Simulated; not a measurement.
# Capture of an electron: V_O in MgO

An O vacancy (V_O) in MgO (Fm3̄m), in a supercell of 64 atoms. It takes up an electron and goes from charge +1 to 0, without light: the energy goes into the lattice (LDA curves).

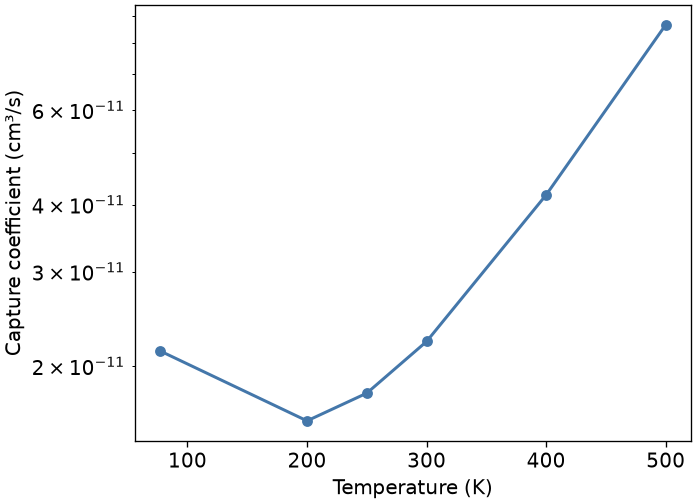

At 300 K the coefficient is 2.2 × 10⁻¹¹ cm³/s. With 1 × 10¹⁵ such defects per cm³ a free electron would last about 4.5 × 10⁻⁵ s if nothing else caught it; capture with light isn't counted. From 77 to 500 K it changes by a factor of 4.1, upwards, as is usual for capture by vibrations. The rate allows for one effective coordinate of the defect and for a long-range polar vibration of the host, which can carry much of it. In LDA each capture sets 2.64 eV free, which goes into vibrations; as the gap is too small there, the true figure may well be larger. Such rates depend exponentially on the curves, so errors of a power of ten or more are common, and a semilocal functional misplaces the level.

Values given without a source come from calculations.

Wall times in the study that this comes from, which may hold more runs than are used here, all on 4 threads of Intel Xeon Platinum 8488C (Sapphire Rapids), shared host:

| run | level | formula | atoms | charge | k-mesh | cutoff | runs | wall time |
| --- | --- | --- | --- | --- | --- | --- | --- | --- |
| cell relaxation | LDA | MgO | 2 | 0 | 11×11×11 | 420 eV | 1 | 1.3 s |
| relaxation of atoms | LDA, spin-polarised | Mg32O31 | 63 | +1 | 1×1×1 | 420 eV | 1 | 17 s |
| relaxation of atoms | LDA | Mg32O31 | 63 | 0 | 1×1×1 | 420 eV | 1 | 9.2 s |
| SCF | LDA | MgO | 8 | 0 | 2×2×2 | 420 eV | 1 | 0.3 s |
| SCF and fields at the nuclei | LDA, spin-polarised | Mg32O31 | 63 | +1 | 1×1×1 | 420 eV | 1 | 8.8 s |
| SCF | LDA | Mg32O31 | 63 | 0 | 1×1×1 | 420 eV to 820 eV | 3 | 2.9 to 9.4 s each |
| SCF and bands | LDA | MgO | 8 | 0 | 2×2×2 | 420 eV | 1 | 1.2 s |
| SCF, from a saved state | LDA, spin-polarised | Mg32O31 | 63 | +1 | 1×1×1 | 420 eV | 8 | 4.4 to 7 s each |
| SCF, from a saved state | LDA | Mg32O31 | 63 | 0 | 1×1×1 | 420 eV to 820 eV | 12 | 2.3 to 8.9 s each |
| SCF and bands | LDA | MgO | 2 | 0 | 11×11×11 | 420 eV | 1 | 0.53 s |
| SCF and states at listed k-points, from a saved state | LDA | MgO | 2 | 0 | 11×11×11 | 420 eV | 1 | 0.31 s |
| DFPT phonons | LDA | MgO | 2 | 0 | 9×9×9 | 420 eV | 1 | 4.8 s |
| capture-carriers (post-processing) | LDA | Mg32O31 | 63 | 0 | – | – | 1 | 0.37 s |

Each time is that of one step. Some steps read the files of earlier runs, which need not all be listed here.
